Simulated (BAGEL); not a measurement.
# CH4P2 (SMILES C=PP): B3LYP/6-31G(d) (density fitting with qzvpp-jkfit, spherical functions)

Aim: the energy change on altering one bond length of CH4P2 at B3LYP/6-31G* (density fitting with qzvpp-jkfit, spherical functions), from 2 runs. 

The calculation is run with BAGEL 1.2.2.

## Step 1: The system as given

The species is CH4P2 (7 atoms), meant as a singlet with charge 0. SMILES: `C=PP`. The coordinates come from a GFN2-xTB relaxation. This is one conformer, not always the lowest.

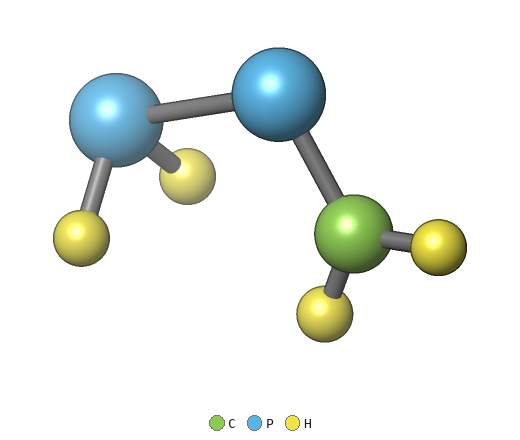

Viewed from a chosen angle; carbon green, phosphorus blue, hydrogen yellow.

## Step 2: The energy at B3LYP/6-31G(d) (density fitting with qzvpp-jkfit, spherical functions)

File calc.json:

```json
{ "bagel" : [

{
  "title" : "molecule",
  "basis" : "6-31gs.json",
  "df_basis" : "qzvpp-jkfit",
  "angstrom" : "true",
  "geometry" : [
    { "atom" : "C", "xyz" : [      -1.001430,      -0.028190,      -0.756300 ] },
    { "atom" : "P", "xyz" : [      -0.548030,      -1.204790,       0.334900 ] },
    { "atom" : "P", "xyz" : [       1.296360,      -0.384260,       1.230910 ] },
    { "atom" : "H", "xyz" : [      -1.891650,      -0.178130,      -1.344390 ] },
    { "atom" : "H", "xyz" : [      -0.473090,       0.895960,      -0.934670 ] },
    { "atom" : "H", "xyz" : [       0.765060,       0.884710,       1.452450 ] },
    { "atom" : "H", "xyz" : [       1.852780,       0.014700,       0.017100 ] }
  ]
},

{
  "title" : "ks",
  "xc_func" : "b3lyp",
  "charge" : 0
},

{
  "title" : "print",
  "file" : "orbitals.molden",
  "orbitals" : "true"
}

]}
```

The basis set 6-31G* is read from a file made from the Basis Set Exchange's data (not shown).

Command:

```console
BAGEL_NUM_THREADS=1 BAGEL calc.json > calc.out
```

Log:

```text
* using 1 threads per process

  ===============================================================
  ===============================================================

  *** Geometry ***

  { "atom" : "C", "xyz" : [     -1.892428,     -0.053271,     -1.429200 ] },
  { "atom" : "P", "xyz" : [     -1.035627,     -2.276723,      0.632869 ] },
  { "atom" : "P", "xyz" : [      2.449765,     -0.726146,      2.326083 ] },
  { "atom" : "H", "xyz" : [     -3.574700,     -0.336617,     -2.540529 ] },
  { "atom" : "H", "xyz" : [     -0.894011,      1.693119,     -1.766270 ] },
  { "atom" : "H", "xyz" : [      1.445754,      1.671860,      2.744733 ] },
  { "atom" : "H", "xyz" : [      3.501247,      0.027779,      0.032314 ] },

  Number of auxiliary basis functions:      403

  Since a DF basis is specified, we compute 2- and 3-index integrals:
    o Being stored without compression. Storage requirement is 0.011 GB

  Number of basis functions:       58
  Number of electrons      :       40

    * METHOD: MOLECULE                             0.15

  *** Kohn-Sham DFT ***

    * Removing 11374 points whose weight is below 1.00e-10
    * Grid points: 92968

  === Nuclear Repulsion ===
   135.6145077021

       - DIIS with orbital gradients will be used.

  === KS iteration (b3lyp / 6-31gs.json) ===
      0       -703.19824721          0.14712089           0.23
      1       -696.61870419          0.16696358           0.22
      2       -697.38687182          0.16725701           0.22
      3       -716.21474188          0.13625705           0.26
      4       -721.65912716          0.05445883           0.22
      5       -721.51234612          0.04984807           0.21
      6       -723.13299927          0.00940967           0.22
      7       -723.15008030          0.00642086           0.22
      8       -723.16064066          0.00322050           0.22
      9       -723.16409569          0.00042625           0.21
     10       -723.16416757          0.00006742           0.22
     11       -723.16416899          0.00000965           0.21
     12       -723.16416901          0.00000335           0.21
     13       -723.16416902          0.00000092           0.22
     14       -723.16416902          0.00000059           0.22
     15       -723.16416902          0.00000015           0.22
     16       -723.16416902          0.00000001           0.22
     17       -723.16416902          0.00000001           0.22
    * SCF iteration converged.

    * Permanent dipole moment:
           (    0.130620,    -0.629139,     0.489622) a.u.

    * METHOD: KS                                   4.35

    * METHOD: PRINT                                0.01

  ===============================================================
```

Run time: 4.8 s. Hardware: 1 thread of Intel Xeon at 2.60GHz (Ice Lake), shared host; peak memory 0.29 GiB.

## Step 3: The distorted shape

File calc.json:

```json
{ "bagel" : [

{
  "title" : "molecule",
  "basis" : "6-31gs.json",
  "df_basis" : "qzvpp-jkfit",
  "angstrom" : "true",
  "geometry" : [
    { "atom" : "C", "xyz" : [   -1.080700,   -0.166846,   -0.729538 ] },
    { "atom" : "P", "xyz" : [   -0.627300,   -1.343446,    0.361662 ] },
    { "atom" : "P", "xyz" : [    1.217090,   -0.522916,    1.257672 ] },
    { "atom" : "H", "xyz" : [   -1.970920,   -0.316786,   -1.317628 ] },
    { "atom" : "H", "xyz" : [   -0.473090,    0.895960,   -0.934670 ] },
    { "atom" : "H", "xyz" : [    0.685790,    0.746054,    1.479212 ] },
    { "atom" : "H", "xyz" : [    1.773510,   -0.123956,    0.043862 ] }
  ]
},
{
  "title" : "ks",
  "xc_func" : "b3lyp"
},
{
  "title" : "print",
  "file" : "orbitals.molden",
  "orbitals" : "true"
}

]}
```

The basis set 6-31G* is read from a file made from the Basis Set Exchange's data (not shown).

Command:

```console
BAGEL_NUM_THREADS=1 BAGEL calc.json > calc.out
```

Log:

```text
* using 1 threads per process

  ===============================================================
  ===============================================================

  *** Geometry ***

  { "atom" : "C", "xyz" : [     -2.042227,     -0.315293,     -1.378627 ] },
  { "atom" : "P", "xyz" : [     -1.185425,     -2.538745,      0.683442 ] },
  { "atom" : "P", "xyz" : [      2.299967,     -0.988168,      2.376656 ] },
  { "atom" : "H", "xyz" : [     -3.724499,     -0.598639,     -2.489956 ] },
  { "atom" : "H", "xyz" : [     -0.894011,      1.693119,     -1.766270 ] },
  { "atom" : "H", "xyz" : [      1.295955,      1.409838,      2.795306 ] },
  { "atom" : "H", "xyz" : [      3.351448,     -0.234243,      0.082887 ] },

  Number of auxiliary basis functions:      403

  Since a DF basis is specified, we compute 2- and 3-index integrals:
    o Being stored without compression. Storage requirement is 0.011 GB

  Number of basis functions:       58
  Number of electrons      :       40

    * METHOD: MOLECULE                             0.15

  *** Kohn-Sham DFT ***

    * Removing 11198 points whose weight is below 1.00e-10
    * Grid points: 93144

  === Nuclear Repulsion ===
   135.0122681744

       - DIIS with orbital gradients will be used.

  === KS iteration (b3lyp / 6-31gs.json) ===
      0       -703.29324659          0.14692722           0.24
      1       -696.58749537          0.16706513           0.22
      2       -697.71422915          0.16650979           0.22
      3       -716.06101599          0.13718196           0.26
      4       -721.69532262          0.05434931           0.22
      5       -721.47778814          0.05143378           0.22
      6       -723.12194169          0.00962132           0.21
      7       -723.13634810          0.00697592           0.21
      8       -723.14993796          0.00305121           0.22
      9       -723.15302745          0.00040207           0.21
     10       -723.15309243          0.00007085           0.22
     11       -723.15309415          0.00000805           0.22
     12       -723.15309416          0.00000185           0.21
     13       -723.15309416          0.00000070           0.22
     14       -723.15309416          0.00000052           0.22
     15       -723.15309417          0.00000012           0.21
     16       -723.15309417          0.00000001           0.22
     17       -723.15309417          0.00000001           0.21
    * SCF iteration converged.

    * Permanent dipole moment:
           (    0.131040,    -0.599000,     0.470877) a.u.

    * METHOD: KS                                   4.35

    * METHOD: PRINT                                0.01

  ===============================================================
```

It took 4.8 s on 1 thread of Intel Xeon at 2.60GHz (Ice Lake), shared host; peak memory 0.29 GiB.

## Step 4: Summary of results

Level: B3LYP/6-31G* (density fitting with qzvpp-jkfit, spherical functions).

```
                                                         quantity          value
                                        first shape: total energy  -723.16417 Eh
                                       first shape: dipole moment         2.05 D
                                         first shape: HOMO energy       -7.10 eV
                                         first shape: LUMO energy       -2.06 eV
                                       first shape: HOMO–LUMO gap        5.04 eV
                                    distorted shape: total energy  -723.15309 Eh
                                   distorted shape: dipole moment         1.97 D
                                     distorted shape: HOMO energy       -7.09 eV
                                     distorted shape: LUMO energy       -2.06 eV
                                   distorted shape: HOMO–LUMO gap        5.03 eV
energy change with the C1–H5 bond stretched from 1.079 to 1.241 Å       0.301 eV
```

With the C1–H5 bond stretched from 1.079 to 1.241 Å the energy rises by 0.30 eV (6.9 kcal/mol). The first shape isn't relaxed at this level, so the change isn't measured from a minimum.
